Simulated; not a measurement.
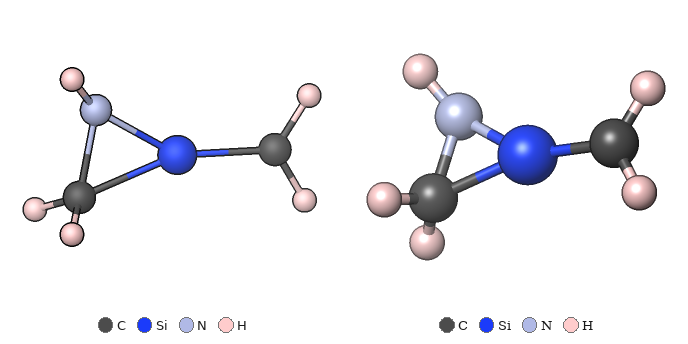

The same structure drawn twice, from different directions.

Describe the molecule.

Formula C₂H₅NSi. This geometry has C1 symmetry. Coordination, clear cases only: 1 C trigonal planar.

The parts below concern this one geometry. Atoms keep their numbers from picture to picture. The geometry was computed by an optimisation with PBE0-D4/def2-TZVP. No frequency run is at hand to confirm it as a minimum.

### Geometry

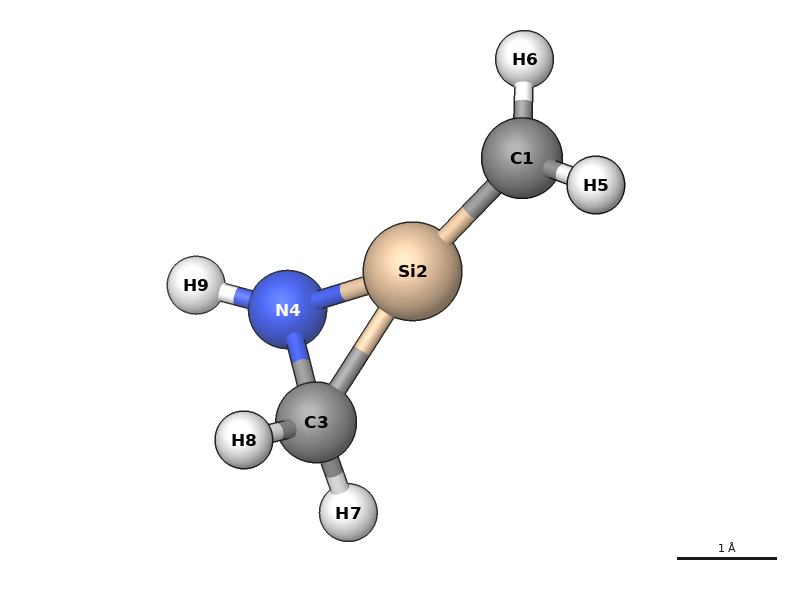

Numbered structure. No frequency run is at hand to confirm it as a minimum.

What are the angles Si2–C1–H5, Si2–C1–H6, C1–Si2–C3, C1–Si2–N4, C3–Si2–N4, Si2–C3–N4, Si2–C3–H7, Si2–C3–H8, N4–C3–H7, N4–C3–H8, Si2–N4–C3, Si2–N4–H9, C3–N4–H9?

```tsv
angle	degrees
Si2–C1–H5	119.9
Si2–C1–H6	122.1
C1–Si2–C3	160.0
C1–Si2–N4	148.6
C3–Si2–N4	51.1
Si2–C3–N4	59.0
Si2–C3–H7	124.3
Si2–C3–H8	118.4
N4–C3–H7	114.8
N4–C3–H8	116.4
Si2–N4–C3	69.9
Si2–N4–H9	145.4
C3–N4–H9	123.0
```

### Electronic properties

No frequency run is at hand to confirm it as a minimum. Properties computed with RKS PBE0-D4/def2-TZVPP.

What does the calculation give?

- HOMO energy (Kohn–Sham orbital): −6.11 eV
- LUMO energy (Kohn–Sham orbital): −0.25 eV
- HOMO–LUMO gap: 5.86 eV
- dispersion correction: −14.0 kJ/mol

### Dipole moment

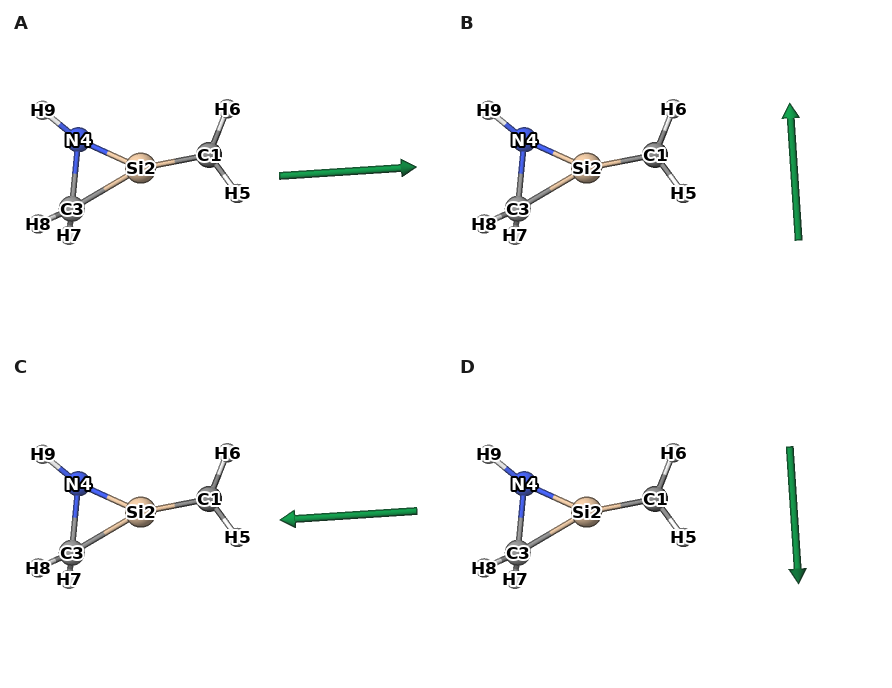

The same molecule four times, each with an arrow. No frequency run is at hand to confirm it as a minimum. Properties computed with RKS PBE0-D4/def2-TZVP.

> Which arrow points along the dipole moment, from the negative to the positive end?

C. The dipole moment is 1.86 D; it points from the side of H5, H6 to the side of H8 (the outermost atoms at the two ends).

### Charges

The questions are on Mulliken charges. No frequency run is at hand to confirm it as a minimum. Level of theory: RKS PBE0-D4/def2-TZVP.

> Which atom carries the highest charge (most positive or least negative)?

Si2 (0.40 e).

> And the lowest?

C1 (−0.56 e).

Give the Mulliken charges atom by atom.

```csv
atom,value (e)
C1,−0.56
Si2,0.40
C3,−0.22
N4,−0.43
H5,0.16
H6,0.16
H7,0.13
H8,0.13
H9,0.23
```

Mulliken values depend strongly on the basis set and can even reverse the polarity of a bond.

Wall time of the runs with 9 atoms in the input: PBE0-D4/def2-TZVPP, 2.4 s; PBE0-D4/def2-TZVP, 30 s. They ran on 2 threads of Arm Neoverse V2. Launch command: `dft run in.yaml --threads 2 --pin off --events-out ev --progress --plain --max-ram 4352MiB`. Each time covers all that its run computed. The hosts were shared with other jobs. The program was a development build.
